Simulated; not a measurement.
# The band structure of 1T-SiO₂ monolayer

1T-SiO₂ monolayer, a = 2.686 Å in the plane. These bands were taken from a PBE calculation by the program (a plane-wave cutoff of 420 eV and 24 × 24 × 1 k-points). Zero is the top of the valence band.

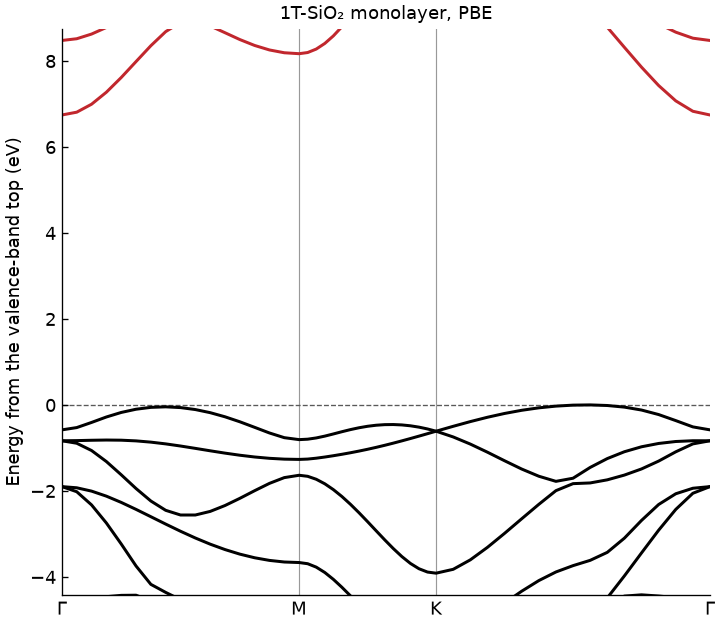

Along this path the valence-band top lies between Γ and K (about 44 % of the way from Γ) and the conduction-band bottom at Γ. The gap between them is 6.74 eV and indirect; the smallest vertical gap is 7.32 eV, at Γ. PBE as a rule gives too small a gap, so the measured one is probably larger.

| point | highest filled (eV) | lowest empty (eV) | difference (eV) |
| --- | --- | --- | --- |
| Γ | −0.58 | 6.74 | 7.32 |
| M | −0.81 | 8.17 | 8.98 |
| K | −0.61 | 10.72 | 11.33 |

Some of these levels lie outside the frame of the plot.

Cost of the run (SCF, bands and DOS, PBE-D4, SiO2, 3 atoms, k-mesh 24×24×1, cutoff 420 eV): 18 s of wall time on 2 threads of Intel Xeon 6975P-C (Granite Rapids), shared host.
